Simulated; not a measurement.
# Ni2PO4, relaxed

Wanted: the geometry at rest of Ni2PO4 (a known structure type filled with other elements, at an estimated volume), relaxing cell and atoms, and its electronic structure there.

Program: an electronic-structure code. Level of theory: DFT, PBE, with U_eff = 1.03 eV on Ni d, collinear spin, plane waves, PAW. These are calculated values, not measurements.

### 1 The system as given

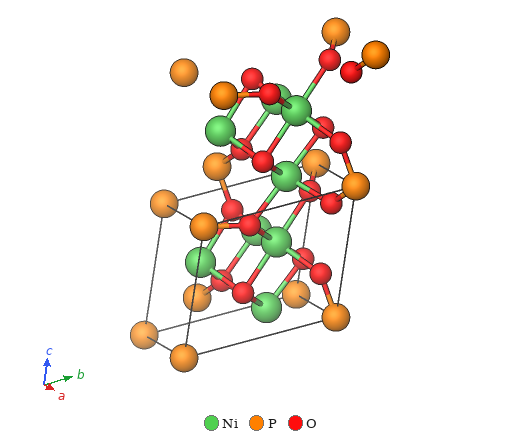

The structure slightly off an axis: nickel green, phosphorus orange, oxygen red. 1×1×2 cells are drawn.

The structure is cubic, space group Fd-3m (No. 227). Conventional cell: a = 8.168 Å, b = 8.168 Å, c = 8.168 Å, α = 90.00°, β = 90.00°, γ = 90.00°. Ni (site symmetry -3m) is surrounded by 6 O at 2.12 Å. P (site symmetry -43m) is surrounded by 4 O at 1.64 Å. O (site symmetry 3m) is surrounded by 1 P at 1.64 Å and 3 Ni at 2.12 Å.

Its coordinates follow in the input file.

It starts from an earlier solution of the starting cell (checkpoint.read).

### 2 Relaxing

The input, input.yaml:

```yaml
crystal:
  lattice:
    - [0.0, 4.08423031, 4.08423031]
    - [4.08423031, 0.0, 4.08423031]
    - [4.08423031, 4.08423031, 0.0]
  atoms:
    - { symbol: Ni, position: [0.625, 0.625, 0.625], spin: 2.0 }
    - { symbol: Ni, position: [0.125, 0.625, 0.625], spin: 2.0 }
    - { symbol: Ni, position: [0.625, 0.625, 0.125], spin: 2.0 }
    - { symbol: Ni, position: [0.625, 0.125, 0.625], spin: 2.0 }
    - { symbol: P, position: [0.0, 0.0, 0.0] }
    - { symbol: P, position: [0.25, 0.25, 0.25] }
    - { symbol: O, position: [0.3658, 0.3658, 0.3658] }
    - { symbol: O, position: [0.3474, 0.8842, 0.8842] }
    - { symbol: O, position: [0.3658, 0.3658, 0.9026] }
    - { symbol: O, position: [0.8842, 0.3474, 0.8842] }
    - { symbol: O, position: [0.9026, 0.3658, 0.3658] }
    - { symbol: O, position: [0.8842, 0.8842, 0.8842] }
    - { symbol: O, position: [0.3658, 0.9026, 0.3658] }
    - { symbol: O, position: [0.8842, 0.8842, 0.3474] }
kpoints:
  mp_grid: { grid: [5, 5, 5], shift: [0, 0, 0] }
magnetization:
  spin_polarized: true
scf:
  occupations: { method: fermi_dirac, width: 0.0676 }
  lower_state_search: "off"
hamiltonian:
  pseudopotentials: { kind: paw }
  xc: pbe
  hubbard:
    projectors: all-electron-ortho-atomic
    sites: [{ species: Ni, l: d, u_eff: 1.03 }]
basis:
  ecutwfc: 420
  fft_grid_basis: typed
relax:
  max_steps: 40
  cell: { p_target: 0.0 }
  f_tol: 0.03
output:
  forces: true
  stress: true
  eigenvalues: true
  bader: true
  populations: true
  elf: true
  write_potential: true
  volumetric_format: npy
  dos:
    e_range: [-12, 8]
    de: 0.05
    projected: { site_lists: { Ni: [Ni], O: [O], P: [P] } }
  write_density: true
checkpoint:
  read: saved_state
```

On the command line:

```sh
$ dft run input.yaml --threads 2 --pin off --max-ram 4096MiB --backend cpu --events-out ev --progress --plain --runs-dir out
```

The log of the run, shortened:

```text
Warning: checkpoint.read: basis.xc_grid differs: saved 1, current 2 (points along each axis for each point of the dense box; where the key is left out runs that use forces, runs that use the stress, dielectric runs by a finite field, finite-displacement phonons, runs of [...]
Warning: RAYON_NUM_THREADS=2 ignored (pool sized by the plan → 2); use --threads N
Ni: projections on atomic orbitals take those of the free atom [Ne] 3s2 3p6 3d8 4s2, of charge +0.00 (hamiltonian.pseudopotentials.projection_atoms); the dataset's partial waves leave at most 1.6e-6 of an orbital's norm unspanned inside its sphere
P: projections on atomic orbitals take those of the free atom [Ne] 3s2 3p3, of charge +0.00 (hamiltonian.pseudopotentials.projection_atoms); the dataset's partial waves leave at most 1.0e-7 of an orbital's norm unspanned inside its sphere
O: projections on atomic orbitals take those of the free atom [He] 2s2 2p4, of charge +0.00 (hamiltonian.pseudopotentials.projection_atoms); the dataset's partial waves leave at most 1.9e-8 of an orbital's norm unspanned inside its sphere
[...]
Pseudopotentials: kind: paw
Pseudopotential: Ni, paw, valence charge 18, recommended cutoff 420 eV (normal), Ni.paw
Pseudopotential: P, paw, valence charge 5, recommended cutoff 420 eV (normal), P.paw
Pseudopotential: O, paw, valence charge 6, recommended cutoff 420 eV (normal), O.paw
Functional definition: PBE
[...]
Crystal: 14 atoms, lattice volume = 136.258 Å³
[...]
Symmetry: 48 space group operations
Space group: Fd-3m (ITA 227), of the structure as read, at distance tolerance 5.1e-5 Å
Magnetic group: BNS 227.128 (UNI 1630), of the structure as read, at distance tolerance 5.1e-5 Å
k-points: 10 of 125
[...]
Starting moments: Σ|m| = 8 μB on 4 of 14 sites; this step starts from the density that it was given
[...]
SCF iter   1: F=—  HF=-29403.018633 eV  |F-HF|=—  |Δ(HF+E_count)|=         —  Δρ=2.88e-2 (↑9.33e-3 ↓2.88e-2)  dr2=6.28e-2  dr2_m=3.15e-1  M=6.004 μB ∫|m|=6.265 μB  β_m=1.00  ethr=5.02e-5  ⟨swp⟩=2.5  Hψ=9840  notcnv=0
[...]
spin=Collinear: Kerker preconditioning applied to the charge; magnetization (m = ρ↑ − ρ↓) channel mixes plain (no charge-response kernel on spin).
[...]
spin-set hold released at iteration 7 (site moments contracting): the magnetisation degrees of freedom join the quasi-Newton model from the next iteration; the mixer history was flushed
[...]
relax step   1: F+E_penalty+E_count = -29404.87889712 eV  Δ(F+E_penalty+E_count) = +0.000e0 eV  max|allowed force component| = 1.238e0 eV/Å  Δτ_max = 0.0000 Å  P = -3.990 GPa  Ω = 136.258 Å³  (10 SCF iters, dr2 threshold 1.00e-7 eV, accepted)
[...]
relax step   2: F+E_penalty+E_count = -29405.21753125 eV  Δ(F+E_penalty+E_count) = -3.386e-1 eV  max|allowed force component| = 9.109e-1 eV/Å  Δτ_max = 0.0237 Å  P = -3.530 GPa  Ω = 136.843 Å³  energy of the carried Pulay correction = -2.745e-3 eV  (6 SCF iters, dr2 threshold 1.40e-6 eV, accepted)
[...]
spin=Collinear: Kerker preconditioning applied to the charge; magnetization (m = ρ↑ − ρ↓) channel mixes plain (no charge-response kernel on spin).
[...]
SCF iter  10: F=-29405.454777 eV  HF=-29405.454777 eV  |F-HF|=6.77e-10  |Δ(HF+E_count)|=   2.32e-9  Δρ=1.13e-6 (↑7.08e-7 ↓1.13e-6)  dr2=2.22e-9  dr2_m=1.49e-10  M=6.000 μB ∫|m|=6.184 μB  ethr=1.19e-11  ⟨swp⟩=6.0  Hψ=9603  notcnv=0
[...]
```

### 3 The output, continued

The log, continued:

```text
relax step   3: F+E_penalty+E_count = -29405.45477744 eV  Δ(F+E_penalty+E_count) = -2.372e-1 eV  max|allowed force component| = 5.047e-1 eV/Å  Δτ_max = 0.0629 Å  P = +4.524 GPa  Ω = 135.814 Å³  energy of the carried Pulay correction = +2.086e-3 eV  (10 SCF iters, dr2 threshold 1.40e-6 eV, accepted)
[... 1 line left out ...]
relax step   4: F+E_penalty+E_count = -29405.52315739 eV  Δ(F+E_penalty+E_count) = -6.838e-2 eV  max|allowed force component| = 1.687e-3 eV/Å  Δτ_max = 0.0159 Å  P = -0.102 GPa  Ω = 137.481 Å³  energy of the carried Pulay correction = -5.722e-3 eV  (8 SCF iters, dr2 threshold 1.40e-6 eV, accepted)
[... 1 line left out ...]
relax step   5: F+E_penalty+E_count = -29405.52359265 eV  Δ(F+E_penalty+E_count) = -4.353e-4 eV  max|allowed force component| = 6.059e-4 eV/Å  Δτ_max = 0.0002 Å  P = +0.008 GPa  Ω = 137.392 Å³  energy of the carried Pulay correction = -5.311e-3 eV  (6 SCF iters, dr2 threshold 2.62e-8 eV, accepted)
[... 1 line left out ...]
relax step   6: F+E_penalty+E_count = -29405.52976227 eV  Δ(F+E_penalty+E_count) = -6.170e-3 eV  max|allowed force component| = 5.811e-4 eV/Å  Δτ_max = 0.0000 Å  P = +0.067 GPa  Ω = 137.392 Å³  stress off target by 6.70e-2 GPa  SCF on the basis re-selected at this cell (its energy is not comparable with the rows above)  (7 SCF iters)
[... 1 line left out ...]
relax step   7: F+E_penalty+E_count = -29405.52950443 eV  Δ(F+E_penalty+E_count) = +2.578e-4 eV  max|allowed force component| = 3.942e-5 eV/Å  Δτ_max = 0.0002 Å  P = +0.001 GPa  Ω = 137.452 Å³  energy of the carried Pulay correction = -2.711e-4 eV  (6 SCF iters, dr2 threshold 1.12e-8 eV, accepted)
[... 10 lines left out ...]
relax step   8: F+E_penalty+E_count = -29405.52982928 eV  Δ(F+E_penalty+E_count) = -3.249e-4 eV  max|allowed force component| = 4.114e-5 eV/Å  Δτ_max = 0.0000 Å  P = +0.003 GPa  Ω = 137.452 Å³  stress off target by 3.09e-3 GPa  SCF on the basis re-selected at this cell (its energy is not comparable with the rows above)  (6 SCF iters)
basis re-selected at this cell: Δ(F+E_penalty+E_count) = -3.249e-4 eV, ΔP = +0.002 GPa vs the last step (what re-selecting the basis moved, of the pressure what is left beyond the Pulay correction that the steps carried, after the strain that the cell walked since its last selection, with what the two solves' SCF thresholds leave and, on support functions, any second-order correction that the steps lacked; it is no measure of the basis error at this ecutwfc). This SCF's stress stands 3.09e-3 GPa from its target on what of the cell is left free (relax.cell.stress_tol is 5.00e-2 GPa) and its largest allowed force component is 4.11e-5 eV/Å (relax.f_tol is 3.00e-2 eV/Å): within both
SCF converged after 6 iterations
Magnetization: 6.0000 μB (68.0000 up, 62.0000 down)
Absolute magnetization: 6.1807 μB (∫|ρ↑−ρ↓|, with the PAW one-centre terms)
Spin contamination: 0.0188 ħ² per cell (⟨S²⟩ above its minimum at these occupations)
Per-site moments (μB) at R_I (Å): [(1.303820357596698, 0.8953971986892891), (1.3038203575966973, 0.8953971986892891), (1.3038203575966971, 0.8953971986892891), (1.3038203575966973, 0.8953971986892891), (0.004081211756110026, 0.6485106104542376), (0.004081211756109933, 0.6485106104542376), (0.07364360475541801, 0.6485106104542376), (0.07364360475541817, 0.6485106104542376), (0.07364360475541815, 0.6485106104542379), (0.07364360475541802, 0.6485106104542376), (0.07364360475541801, 0.6485106104542379), (0.07364360475541797, 0.6485106104542376), (0.07364360475541826, 0.6485106104542379), (0.07364360475541817, 0.6485106104542376)]
Free energy (F): -29405.529829 eV
Harris-Foulkes:  -29405.529829 eV  (|F-HF|=1.06e-10)
Internal energy: -29405.369213 eV  (E = F + TS)
E sigma→0 (E₀):  -29405.449521 eV
Entropy (-TS):   -0.160617 eV (-11.473 meV/atom)
Fermi energy:    12.142349 eV
--- Per-component energies (eV) ---
  E_band       = -1540.247204
  E_kinetic    = 2684.663197
  E_local      = -20513.203522  (includes V_loc(G=0)·N_el)
  E_nonlocal   = 3049.941963
  E_hartree    = 8515.372231
  E_xc         = -1042.767386
  E_vxc        = -1299.363215  (∫ρ·V_xc dr)
  E_hubbard    = 1.102748  (on-site DFT+U / exact-exchange correction)
  E_vhub       = -15.512481  (the Hubbard potential's part of the band-sum identity)
  E_paw        = -8966.518040  (= ΣΔE_a)
  E_vpaw       = -2477.540367  (= ΣTr[D̂ρ^β])
  E_aug_tail   = 0.021491  (compensation charges beyond the density's cutoff)
  E_ewald      = -13133.981895
  E_smearing   = -0.160617  (= −TS)
  E_closure    = 0.000000  (closes the sum)
  Σ components = -29405.529829   (vs F -29405.529829, Δ=0.00e0)
--- Forces (eV/Å), atoms counted from 1 ---
  atom   1  Ni     0.00000000    -0.00000000    -0.00000000
  atom   2  Ni    -0.00000000     0.00000000     0.00000000
  atom   3  Ni    -0.00000000     0.00000000     0.00000000
  atom   4  Ni    -0.00000000    -0.00000000    -0.00000000
  atom   5  P      0.00000000     0.00000000     0.00000000
  atom   6  P     -0.00000000    -0.00000000    -0.00000000
  atom   7  O     -0.00004114    -0.00004114    -0.00004114
  atom   8  O      0.00004114    -0.00004114    -0.00004114
  atom   9  O      0.00004114     0.00004114    -0.00004114
  atom  10  O     -0.00004114     0.00004114    -0.00004114
  atom  11  O     -0.00004114     0.00004114     0.00004114
  atom  12  O      0.00004114     0.00004114     0.00004114
  atom  13  O      0.00004114    -0.00004114     0.00004114
  atom  14  O     -0.00004114    -0.00004114     0.00004114
  max |Σ_I F_I| component: 2.05e-17 eV/Å
--- Stress (GPa, compression-positive) ---
        0.003086      -0.000000      -0.000000
       -0.000000       0.003086      -0.000000
       -0.000000      -0.000000       0.003086
  P = ⅓ Tr σ = 0.0031 GPa (0.031 kbar)
--- Band table (eV; the first three rows and the last of 20) ---
  k-point 0 ↑: bands = ["-92.2745", "-92.2721", "-92.2721", "-92.2721", "-52.7730", "-52.7730", "-52.7725", "-52.7725", "-52.7725", "-52.7627", "-52.7627", "-52.7627", "-52.5611", "-52.5330", "-52.5330", "-52.5330", "-11.5889", "-10.7594", "-8.9303", "-8.9303", "-8.9303", "-8.7379", "-8.7379", "-8.7379", "-0.2240", "0.7453", "2.4460", "2.4460", "2.4460", "3.9620", "3.9620", "3.9620", "4.6387", "4.6387", "5.0488", "5.0488", "5.0488", "6.5517", "6.5517", "6.9125", "6.9125", "6.9125", "7.6325", "7.6325", "7.6325", "7.6811", "7.6811", "7.6811", "7.9409", "8.6205", "8.6205", "9.0174", "9.0174", "9.0174", "9.6510", "9.6510", "9.7326", "9.7326", "9.7326", "9.7568", "9.7568", "9.7568", "10.0983", "10.0983", "10.0983", "10.4750", "10.4750", "10.4750", "12.6622", "14.1310", "15.4323", "15.4323", "15.4323", "17.8136", "17.8136", "17.8136", "20.0996", "20.6415", "20.9348", "20.9377", "20.9377", "20.9377", "21.2864"]
[... 3 lines left out ...]
Occupation matrices written to <dir>
--- Relaxed structure (6 steps of the walk, 6 accepted, 2 SCFs on fresh bases) ---
  F+E_penalty+E_count = -29405.52982928 eV   max|allowed force component| = 4.114e-5 eV/Å   (the final SCF, on the basis selected at the relaxed cell)
  cell:  # Å, volume = 137.4515 Å³
    - [1.0190745022542454e-33, 4.096124874702336, 4.096124874702336]
    - [4.096124874702336, 8.916891490054567e-35, 4.096124874702336]
    - [4.096124874702336, 4.096124874702336, 3.948913325494083e-34]
  atoms:
    - { symbol: Ni, position: [0.6250000000000001, 0.6250000000000001, 0.6250000000000001] }
    - { symbol: Ni, position: [0.12499999999999989, 0.6250000000000001, 0.625] }
    - { symbol: Ni, position: [0.6250000000000001, 0.6250000000000001, 0.12499999999999989] }
    - { symbol: Ni, position: [0.6250000000000001, 0.12499999999999989, 0.625] }
    - { symbol: P, position: [1.2218297519062549e-19, -8.204391243886562e-19, 4.248554471953398e-19] }
    - { symbol: P, position: [0.25, 0.25, 0.25] }
    - { symbol: O, position: [0.3607973369424404, 0.3607973369424404, 0.3607973369424404] }
    - { symbol: O, position: [0.3323920108273213, 0.8892026630575596, 0.8892026630575596] }
    - { symbol: O, position: [0.3607973369424404, 0.3607973369424404, 0.9176079891726787] }
    - { symbol: O, position: [0.8892026630575596, 0.3323920108273213, 0.8892026630575596] }
    - { symbol: O, position: [0.9176079891726787, 0.3607973369424404, 0.3607973369424404] }
    - { symbol: O, position: [0.8892026630575596, 0.8892026630575596, 0.8892026630575596] }
    - { symbol: O, position: [0.3607973369424404, 0.9176079891726787, 0.3607973369424404] }
    - { symbol: O, position: [0.8892026630575596, 0.8892026630575596, 0.3323920108273213] }
--- Löwdin populations: 14 sites ---
  site symbol       q [e]    m [muB]
     0     Ni     17.0462     1.3031
     1     Ni     17.0462     1.3031
     2     Ni     17.0462     1.3031
     3     Ni     17.0462     1.3031
     4      P      2.8968    -0.0039
     5      P      2.8968    -0.0039
     6      O      6.8608     0.1022
     7      O      6.8608     0.1022
     8      O      6.8608     0.1022
     9      O      6.8608     0.1022
    10      O      6.8608     0.1022
    11      O      6.8608     0.1022
    12      O      6.8608     0.1022
    13      O      6.8608     0.1022
  spilling = 0.008734 (of n_electrons = 130.000000)
--- Bader charges: 14 sites ---
  site symbol  charge [e]  shift [e]    m [muB]
     0     Ni      1.0296     0.0007     1.3213
     1     Ni      1.0296     0.0007     1.3213
     2     Ni      1.0296     0.0007     1.3213
     3     Ni      1.0296     0.0007     1.3213
     4      P      3.6715     0.0070     0.0049
     5      P      3.6715     0.0070     0.0049
     6      O     -1.4327     0.0014     0.0881
     7      O     -1.4326     0.0014     0.0881
     8      O     -1.4326     0.0014     0.0881
     9      O     -1.4327     0.0014     0.0881
    10      O     -1.4326     0.0014     0.0881
    11      O     -1.4327     0.0014     0.0881
    12      O     -1.4326     0.0014     0.0881
    13      O     -1.4327     0.0014     0.0881
  estimated error of the sums over rays = 3.6e-4 e
```

It took 2.3 min on 2 threads of AMD EPYC 7R13 (Zen 3), shared host; peak memory 0.7 GiB.

Step by step:

```tsv
step	energy from step 1 (eV/cell)	largest force component (eV/Å)	pressure (GPa)	volume (Å³)
1	0.0000	1.2378	-3.99	136.26
2	-0.3386	0.9109	-3.53	136.84
3	-0.5759	0.5047	4.52	135.81
4	-0.6443	0.0017	-0.10	137.48
5	-0.6447	0.0006	0.01	137.39
6	-0.6509	0.0006	0.07	137.39
7	-0.6506	0.0000	0.00	137.45
8	-0.6509	0.0000	0.00	137.45
```

Step 1 is the start. Steps 6, 8 repeat the geometry before on a plane-wave basis chosen anew for that cell, so the energy can jump there without any move; the table keeps such jumps.

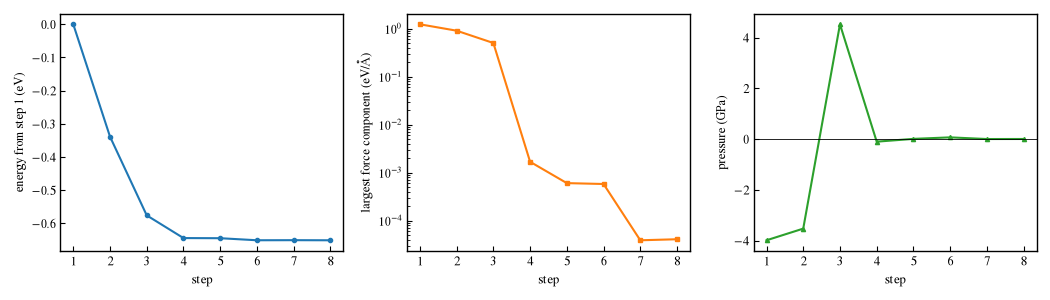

How energy and force, and the pressure, went from step to step.

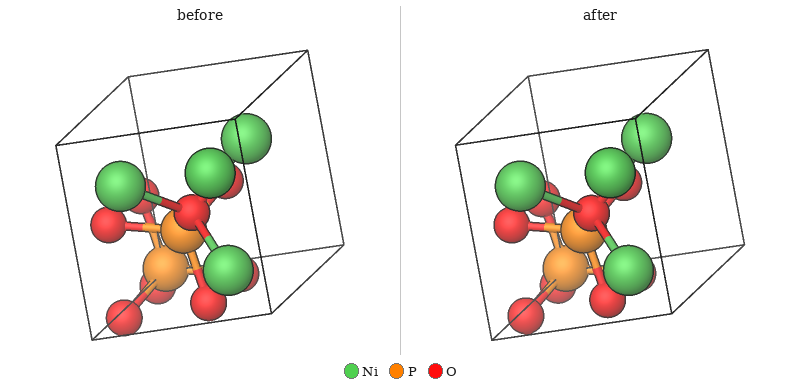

Before and after, at one scale. Each atom of the cell is drawn once.

| input's cell | before | after | change |
| --- | --- | --- | --- |
| a (Å) | 5.776 | 5.793 | +0.3 % |
| b (Å) | 5.776 | 5.793 | +0.3 % |
| c (Å) | 5.776 | 5.793 | +0.3 % |
| volume (Å³/atom) | 9.73 | 9.82 | +0.9 % |

The largest move, 0.07 Å, apart from the change of the cell, is shared by several atoms, O7 among them.

(Continued in part 2 of 2.)
